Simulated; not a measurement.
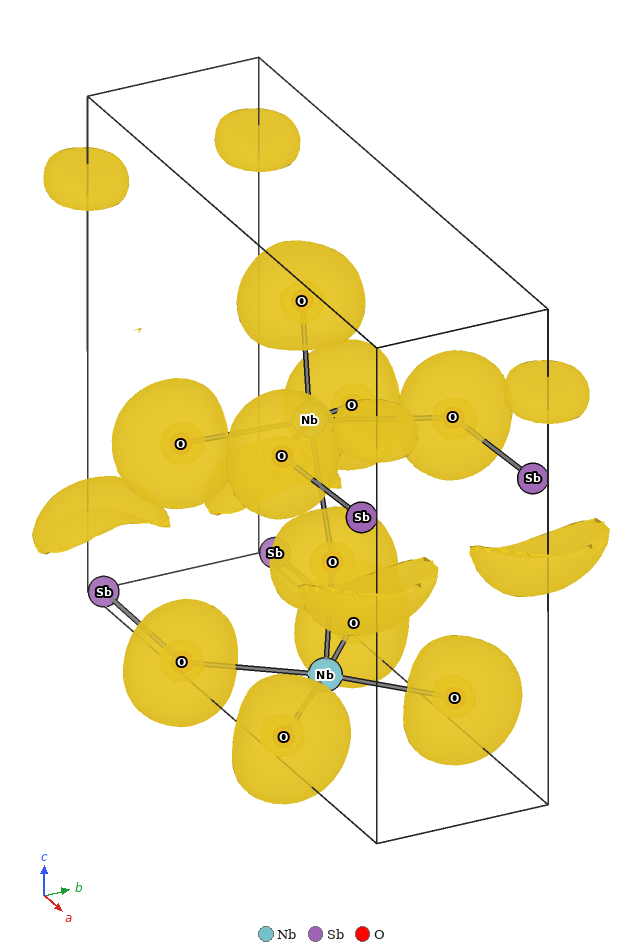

The picture shows: NbSbO3. Isosurface of the electron localisation function at 0.65 (yellow), seen at an oblique angle. Only the valence region is drawn (cores and ρ < 0.01 e/Å³ removed). Sticks mark near contacts.

Space group Pm; a generated structure, not necessarily the stable one.

All numbers below come from an electronic-structure code, DFT PBE, scalar-relativistic, plane waves, PAW.

Q: Describe the localisation domains.

A: At this value the surface marks out two lobes on Sb, pointing away from the bonds (lone pairs), six regions wrapped around O (the valence shell of each) and one region wrapped around Sb (its valence shell), counted in one cell of 10 atoms. Any copies at cell faces, edges or corners count once. Profiles from the grid: Nb–O (1.82 Å): the ELF peaks at about 0.80 in the valence shell of O, 0.5 Å from its nucleus, and drops to about 0.30 between the two atoms. Sb–O (2.04 Å): the ELF peaks at about 0.80 in the valence shell of O, 0.6 Å from its nucleus, and is about 0.30 at the midpoint; no shared electron pair shows on this line.

Cost: the PBE single point behind this (10 atoms in its input) took 3.2 min of wall time on one thread of Intel Xeon 6975P-C (Granite Rapids), with a peak memory of 1.2 GiB. The host was shared with other jobs. The program was a development build.
